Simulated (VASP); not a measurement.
# From one sheet to two: 1T-ZrSe2 monolayer, part 3 of 6

What are the lattice, gap and band positions of 1T-ZrSe2 monolayer, and what does a second sheet change?

VASP 6.6.1, plane waves and PAW; the level of theory is named at each step.

So far, least gap on mesh and path (eV): step 4 (vacuum level and density of states) 0.394.

### 5. The slab in a field, field -0.1

Level of this step: optB86b-vdW; plane waves and PAW (Zr_sv, Se) (VASP).

A field across the slab, with the atoms held, gives the electronic response: the dipole changes linearly with the field, and the energy has a linear term from the slab's own dipole and a quadratic one from its polarisability.

The input, INCAR:

```
SYSTEM = ZrSe2
PREC = Normal
ENCUT = 350
EDIFF = 1E-06
NELM = 120
ISMEAR = 0
SIGMA = 0.03
LREAL = .FALSE.
ALGO = Fast
GGA = MK
AGGAC = 0
LUSE_VDW = .TRUE.
PARAM1 = 0.1234
PARAM2 = 1
LASPH = .TRUE.
NBANDS = 18
LORBIT = 11
LWAVE = .FALSE.
LCHARG = .FALSE.
KPAR = 4
IDIPOL = 3
LDIPOL = .TRUE.
DIPOL = 0.5 0.5 0.5
EFIELD = -0.1
```

The input, POSCAR:

```
ZrSe2
1.0
    3.7613390248      0.0000000000      0.0000000000
   -1.8806695124      3.2574151477      0.0000000000
    0.0000000000      0.0000000000     22.0000000000
Zr Se
1 2
Direct
    0.0000000000      0.0000000000      0.5000000000
    0.3333333333      0.6666666667      0.4276003722
    0.6666666667      0.3333333333      0.5723996278
```

The input, KPOINTS:

```
Automatic mesh
0
Gamma
9 9 1
0 0 0
```

Potentials, in the order of the species: Zr_sv and Se (PBE family, release 64).

Started as:

```sh
mpirun -np 4 vasp_std
```

What it wrote:

```text
[... set-up lines as in an earlier step ...]
 entering main loop
       N       E                     dE             d eps       ncg     rms          rms(c)
DAV:   1     0.127647211687E+03    0.12765E+03   -0.89306E+03   584   0.744E+02
DAV:   2    -0.118734642796E+01   -0.12883E+03   -0.12665E+03   588   0.190E+02
DAV:   3    -0.152095579013E+02   -0.14022E+02   -0.13988E+02   780   0.535E+01
DAV:   4    -0.154407933318E+02   -0.23124E+00   -0.23085E+00   638   0.760E+00
DAV:   5    -0.154524319976E+02   -0.11639E-01   -0.11635E-01   694   0.116E+00    0.131E+01
RMM:   6    -0.137824591252E+02    0.16700E+01   -0.34092E+00   510   0.945E+00    0.536E+00
RMM:   7    -0.137699818756E+02    0.12477E-01   -0.10498E+00   598   0.449E+00    0.186E+00
RMM:   8    -0.137756597416E+02   -0.56779E-02   -0.24519E-01   622   0.259E+00    0.569E-01
RMM:   9    -0.137746465604E+02    0.10132E-02   -0.14619E-01   674   0.165E+00    0.618E-01
RMM:  10    -0.137689229371E+02    0.57236E-02   -0.38342E-02   656   0.108E+00    0.206E-01
RMM:  11    -0.137703740974E+02   -0.14512E-02   -0.22200E-02   724   0.639E-01    0.321E-01
RMM:  12    -0.137696658520E+02    0.70825E-03   -0.81045E-03   698   0.468E-01    0.478E-02
RMM:  13    -0.137699181983E+02   -0.25235E-03   -0.47271E-03   757   0.276E-01    0.269E-02
RMM:  14    -0.137699458510E+02   -0.27653E-04   -0.14851E-03   773   0.174E-01    0.347E-02
RMM:  15    -0.137699727244E+02   -0.26873E-04   -0.68402E-04   758   0.111E-01    0.543E-03
RMM:  16    -0.137699801607E+02   -0.74363E-05   -0.33229E-04   760   0.842E-02    0.195E-02
RMM:  17    -0.137700641149E+02   -0.83954E-04   -0.19152E-04   745   0.551E-02    0.657E-03
RMM:  18    -0.137701405479E+02   -0.76433E-04   -0.88369E-05   713   0.382E-02    0.527E-03
RMM:  19    -0.137701544530E+02   -0.13905E-04   -0.44902E-05   692   0.260E-02    0.652E-03
RMM:  20    -0.137701638450E+02   -0.93921E-05   -0.18103E-05   650   0.196E-02    0.289E-03
RMM:  21    -0.137701686370E+02   -0.47919E-05   -0.96664E-06   600   0.138E-02    0.239E-03
RMM:  22    -0.137701694886E+02   -0.85166E-06   -0.45902E-06   526   0.983E-03
   1 F= -.13770169E+02 E0= -.13770169E+02  d E =-.279341E-13
```

Run time: 96 s. Hardware: 4 MPI ranks of Intel Xeon Platinum 8259CL at 2.50GHz (Skylake/Cascade Lake), shared host; peak memory 1.6 GiB.

From OUTCAR (step 5):

```text
   NELECT =      24.0000    total number of electrons

 dipolmoment           0.000000      0.000000     -0.035860 electrons x Angstroem

 E-fermi :  -2.5862

 k-point     1 :       0.0000    0.0000    0.0000
  band No.  band energies     occupation
    ...
      8      -5.3603      2.00000
      9      -5.3603      2.00000
     10      -4.1015      2.00000
     11      -2.8553      2.00000
     12      -2.8553      2.00000
     13      -1.7733      0.00000
     14      -1.7733      0.00000
     15      -1.2438      0.00000
     16       1.2939      0.00000
     17       1.6095      0.00000
    ...

Total vdW correction in eV:      4.1217310

  Total        0.0238342      0.0238342     -0.1003382      0.0000000      0.0000000     -0.0000000
  in kB        0.1416682      0.1416682     -0.5964011      0.0000000      0.0000000     -0.0000000
  external PRESSURE =      -0.1043549 kB  Pullay stress =       0.0000000 kB

 POSITION                                       TOTAL-FORCE (eV/Angst)
 -----------------------------------------------------------------------------------
      0.00000      0.00000     11.00000        -0.000000     -0.000000      0.031963
     -0.00000      2.17161      9.40721         0.000000      0.000000     -0.023675
      1.88067      1.08581     12.59279         0.000000     -0.000000     -0.008288
 -----------------------------------------------------------------------------------
    total drift:                               -0.000001      0.000000     -0.001021

  FREE ENERGIE OF THE ION-ELECTRON SYSTEM (eV)
  ---------------------------------------------------
  free  energy   TOTEN  =       -13.7701694886 eV

  energy  without entropy=      -13.7701694886  energy(sigma->0) =      -13.77016949

Total vdW correction in eV:      4.1217349

 vacuum level on the upper side and lower side of the slab         3.023         1.430

[... 8 parts as in an earlier step ...]

[... 9 further parts left out ...]
```

This step gave:

* Fermi energy: -2.586 eV
* dipole moment: 0, 0, -0.03586 e·Å
* gap on the k-mesh: 0.4176 eV

VASP counts the dipole in electrons times Å, so a positive number points the physical dipole along −c. A positive EFIELD is likewise a physical field along −c.

Energy at zero smearing: -13.77017 eV.

### 6. The slab in a field, field 0.1

Changes to INCAR since step 5:

```diff
@@ -23,2 +23,2 @@
 DIPOL = 0.5 0.5 0.5
-EFIELD = -0.1
+EFIELD = 0.1
```

POSCAR is that of step 5.

KPOINTS is that of step 5.

Started as:

```sh
mpirun -np 4 vasp_std
```

What it wrote:

```text
[... set-up lines as in an earlier step ...]
 entering main loop
       N       E                     dE             d eps       ncg     rms          rms(c)
DAV:   1     0.130407842576E+03    0.13041E+03   -0.88990E+03   576   0.744E+02
DAV:   2    -0.110196326713E+01   -0.13151E+03   -0.12961E+03   594   0.191E+02
DAV:   3    -0.152255355957E+02   -0.14124E+02   -0.14090E+02   780   0.543E+01
DAV:   4    -0.154422782521E+02   -0.21674E+00   -0.21637E+00   624   0.749E+00
[...]
RMM:  20    -0.137701653710E+02   -0.11225E-04   -0.16947E-05   641   0.192E-02    0.235E-03
RMM:  21    -0.137701686956E+02   -0.33246E-05   -0.92222E-06   582   0.133E-02    0.251E-03
RMM:  22    -0.137701695241E+02   -0.82852E-06   -0.44968E-06   536   0.102E-02
   1 F= -.13770170E+02 E0= -.13770170E+02  d E =-.516742E-13
```

It took 1.8 min on 4 MPI ranks; peak memory 1.6 GiB.

From OUTCAR (step 6):

```text
  Total        0.0229906      0.0229906     -0.1010532      0.0000000     -0.0000000      0.0000000
  in kB        0.1366543      0.1366543     -0.6006515      0.0000000     -0.0000000      0.0000000
  external PRESSURE =      -0.1091143 kB  Pullay stress =       0.0000000 kB

 POSITION                                       TOTAL-FORCE (eV/Angst)
 -----------------------------------------------------------------------------------
      0.00000      0.00000     11.00000         0.000000     -0.000000     -0.031980
     -0.00000      2.17161      9.40721         0.000000      0.000000      0.008313
      1.88067      1.08581     12.59279        -0.000000     -0.000000      0.023668
 -----------------------------------------------------------------------------------
    total drift:                                0.000001     -0.000000      0.000844

  FREE ENERGIE OF THE ION-ELECTRON SYSTEM (eV)
  ---------------------------------------------------
  free  energy   TOTEN  =       -13.7701695241 eV

  energy  without entropy=      -13.7701695241  energy(sigma->0) =      -13.77016952

[... 2 parts as in an earlier step ...]

[... 1 further part left out ...]
[key lines of the parts left out:]
E-fermi :  -2.5844
```

This step gave:

| Item | Value |
| --- | --- |
| Fermi energy | -2.584 eV |
| dipole moment | 0, 0, 0.03586 e·Å |

Energy at zero smearing: -13.77017 eV.

### 7. With spin-orbit coupling

This step: optB86b-vdW, spin-orbit coupling; plane waves and PAW (Zr_sv, Se) (VASP 6.6.1).

For heavy elements spin-orbit coupling shifts the highest filled levels.

Changes to INCAR since step 6:

```diff
@@ -15,4 +15,8 @@
 LASPH = .TRUE.
-NBANDS = 18
-LORBIT = 11
+LNONCOLLINEAR = .TRUE.
+MAGMOM = 0 0 0 0 0 0 0 0 0
+NBANDS = 36
+GGA_COMPAT = .FALSE.
+LSORBIT = .TRUE.
+LMAXMIX = 4
 LWAVE = .FALSE.
@@ -23,2 +27 @@
 DIPOL = 0.5 0.5 0.5
-EFIELD = 0.1
```

POSCAR is that of step 6.

KPOINTS is that of step 6.

The input, KPOINTS_OPT:

```
Line mode
14
Line-mode
Reciprocal
  0.00000000   0.00000000   0.00000000 GAMMA
  0.50000000   0.00000000   0.00000000 M

  0.50000000   0.00000000   0.00000000 M
  0.33333333   0.33333333   0.00000000 K

  0.33333333   0.33333333   0.00000000 K
  0.00000000   0.00000000   0.00000000 GAMMA
```

Started as:

```sh
mpirun -np 4 vasp_ncl
```

What it wrote:

```text
[... set-up lines as in an earlier step ...]
 entering main loop
       N       E                     dE             d eps       ncg     rms          rms(c)
DAV:   1     0.171298813284E+03    0.17130E+03   -0.81786E+03  1048   0.747E+02
DAV:   2     0.650610261359E+01   -0.16479E+03   -0.15860E+03  1204   0.209E+02
DAV:   3    -0.143487704038E+02   -0.20855E+02   -0.20685E+02  1312   0.665E+01
DAV:   4    -0.155227199807E+02   -0.11739E+01   -0.11683E+01  1360   0.146E+01
DAV:   5    -0.155512851654E+02   -0.28565E-01   -0.28548E-01  1240   0.192E+00    0.136E+01
RMM:   6    -0.138922052949E+02    0.16591E+01   -0.34818E+00  1026   0.946E+00    0.554E+00
RMM:   7    -0.138786184571E+02    0.13587E-01   -0.10464E+00  1212   0.448E+00    0.191E+00
RMM:   8    -0.138758991287E+02    0.27193E-02   -0.21460E-01  1329   0.241E+00    0.824E-01
RMM:   9    -0.138781256759E+02   -0.22265E-02   -0.75293E-02  1469   0.111E+00    0.365E-01
RMM:  10    -0.138794909848E+02   -0.13653E-02   -0.32997E-02  1464   0.719E-01    0.274E-01
RMM:  11    -0.138801752506E+02   -0.68427E-03   -0.14168E-02  1357   0.660E-01    0.223E-01
RMM:  12    -0.138787637613E+02    0.14115E-02   -0.87268E-03  1374   0.460E-01    0.953E-02
RMM:  13    -0.138784993092E+02    0.26445E-03   -0.32346E-03  1500   0.285E-01    0.327E-02
RMM:  14    -0.138783603440E+02    0.13897E-03   -0.17117E-03  1567   0.173E-01    0.145E-02
RMM:  15    -0.138780914202E+02    0.26892E-03   -0.64707E-04  1617   0.103E-01    0.120E-02
RMM:  16    -0.138782553729E+02   -0.16395E-03   -0.32368E-04  1569   0.686E-02    0.111E-02
RMM:  17    -0.138784472383E+02   -0.19187E-03   -0.14741E-04  1575   0.506E-02    0.567E-03
RMM:  18    -0.138785004281E+02   -0.53190E-04   -0.80814E-05  1533   0.343E-02    0.328E-03
RMM:  19    -0.138785093715E+02   -0.89435E-05   -0.33264E-05  1478   0.234E-02    0.307E-03
RMM:  20    -0.138785136796E+02   -0.43081E-05   -0.16672E-05  1390   0.166E-02    0.373E-03
RMM:  21    -0.138785156013E+02   -0.19216E-05   -0.75130E-06  1306   0.123E-02    0.262E-03
WARNING in EDDRMM: call to ZHEGV failed, returncode =   8  4      9
RMM:  22    -0.138785165490E+02   -0.94777E-06   -0.47669E-06  1298   0.122E-02
   1 F= -.13878517E+02 E0= -.13878517E+02  d E =-.108103E-10  mag=    -0.0000     0.0000     0.0000
 Start KPOINTS_OPT (optional k-point list driver)
k-point batch [1-12\42]
       N       E                     dE             ncg
DAV:   1    -0.278336472275E+04   -0.53536E+04     1112
DAV:   2    -0.462741457928E+04   -0.18440E+04     1124
DAV:   3    -0.487325450482E+04   -0.24584E+03     1340
DAV:   4    -0.488945134967E+04   -0.16197E+02     1340
DAV:   5    -0.488994343183E+04   -0.49208E+00     1280
DAV:   6    -0.488995131847E+04   -0.78866E-02     1232
DAV:   7    -0.488995156808E+04   -0.24961E-03     1344
DAV:   8    -0.488995157518E+04   -0.70970E-05     1112
DAV:   9    -0.488995157549E+04   -0.31016E-06      868
[...]
k-point batch [37-42\42]
       N       E                     dE             ncg
DAV:   1     0.158762030311E+04   -0.16095E+04      512
DAV:   2     0.557076858174E+03   -0.10305E+04      576
DAV:   3     0.417735918459E+03   -0.13934E+03      640
DAV:   4     0.408170155240E+03   -0.95658E+01      720
DAV:   5     0.407819543306E+03   -0.35061E+00      632
DAV:   6     0.407813054043E+03   -0.64893E-02      616
DAV:   7     0.407812724674E+03   -0.32937E-03      692
DAV:   8     0.407812720152E+03   -0.45217E-05      608
DAV:   9     0.407812720037E+03   -0.11523E-06      428
```

The job ended after 4.6 min (4 MPI ranks; peak memory 2.8 GiB; 18 min of CPU time).

Parts of OUTCAR (step 7):

```text
   k-points           NKPTS =     12   k-points in BZ     NKDIM =     12   number of bands    NBANDS=     36

   NELECT =      24.0000    total number of electrons

 E-fermi :  -2.5633

 k-point     1 :       0.0000    0.0000    0.0000
  band No.  band energies     occupation
    ...
     20      -4.1355      1.00000
     21      -2.9812      1.00000
     22      -2.9812      1.00000
     23      -2.6951      1.00000
     24      -2.6951      1.00000
     25      -1.7759      0.00000
     26      -1.7759      0.00000
     27      -1.7677      0.00000
     28      -1.7677      0.00000
     29      -1.2334      0.00000
    ...

Total vdW correction in eV:      4.1217743

  Total        0.0250419      0.0250419     -0.0885325      0.0000000      0.0000000     -0.0000000
  in kB        0.1488466      0.1488466     -0.5262292      0.0000000      0.0000000     -0.0000000
  external PRESSURE =      -0.0761787 kB  Pullay stress =       0.0000000 kB

 POSITION                                       TOTAL-FORCE (eV/Angst)
 -----------------------------------------------------------------------------------
      0.00000      0.00000     11.00000         0.000000      0.000000      0.000000
     -0.00000      2.17161      9.40721        -0.000000      0.000000     -0.010769
      1.88067      1.08581     12.59279         0.000000      0.000000      0.010769
 -----------------------------------------------------------------------------------
    total drift:                               -0.000000      0.000000      0.000000

  FREE ENERGIE OF THE ION-ELECTRON SYSTEM (eV)
  ---------------------------------------------------
  free  energy   TOTEN  =       -13.8785165490 eV

  energy  without entropy=      -13.8785165490  energy(sigma->0) =      -13.87851655

Total vdW correction in eV:      4.1217656

 vacuum level on the upper side and lower side of the slab         1.981         1.981

 Spin-Orbit-Coupling matrix elements
 Ion:    1  E_soc:     -0.1410224
 Ion:    2  E_soc:     -0.0397250
 Ion:    3  E_soc:     -0.0397250

[... 8 parts as in an earlier step ...]

[... 8 further parts left out ...]
```

This step gave:

```yaml
free_energy_toten: -13.88 eV
fermi_energy: -2.563 eV
least_gap_on_mesh_and_path: 0.2381 eV
least_direct_gap_on_mesh_and_path: 0.9191 eV
dipole_moment: 0, 0, 0 e·Å
```

On-site spin-orbit energy by atom:

| atom | on-site spin-orbit energy (eV) |
| --- | --- |
| Zr1 | -0.141 |
| Se2 | -0.040 |
| Se3 | -0.040 |

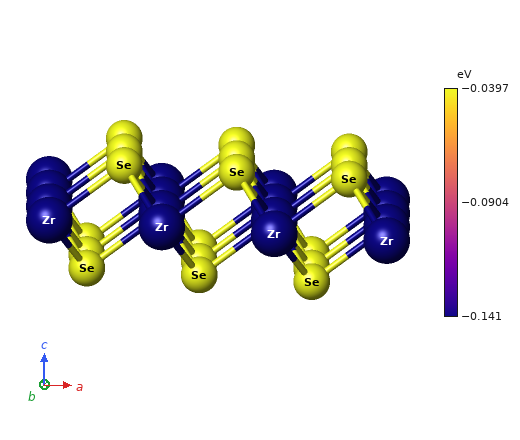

Atoms coloured by on-site spin-orbit energy. 3×3×1 cells are drawn. Some periodic images of atoms are drawn too.

Electronic bands along the path, in eV, zero at the valence-band top; v1 is the highest filled band, c1 the lowest empty one:

| point | v4 | v3 | v2 | v1 | c1 | c2 | c3 | c4 |
| --- | --- | --- | --- | --- | --- | --- | --- | --- |
| Γ | -0.29 | -0.29 | 0.00 | 0.00 | 0.92 | 0.92 | 0.93 | 0.93 |
| M | -1.75 | -1.75 | -1.18 | -1.18 | 0.24 | 0.24 | 2.44 | 2.44 |
| K | -2.33 | -2.33 | -2.16 | -2.16 | 1.72 | 1.72 | 2.18 | 2.18 |
| Γ | -0.29 | -0.29 | 0.00 | 0.00 | 0.92 | 0.92 | 0.93 | 0.93 |

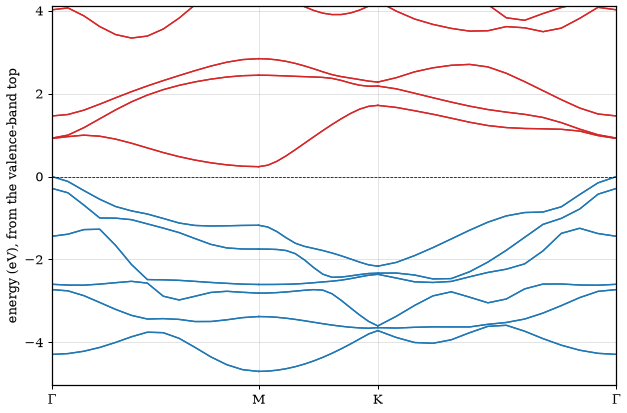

Electronic bands along the path; lines of filled and empty bands in two colours.

[end of part 3 of 6]

[Lines on the potential files, build, host, timing and source positions are cut from VASP's logs without a mark.]

[Logs are printed without paths, hosts, clocks, repeated set-up lines and the standing remarks that a program may print on its own settings, such as how far it seeks lower states.]

[Hosts, paths, dates, database ids (printed as entryN), source tags and the programs' standing remarks are cut or masked in the printed files.]

[Runs that stopped without an error message from VASP are left out.]

[In band tables of VASP the shares of atoms and orbitals are scaled to a sum of 1 inside the atoms' spheres.]
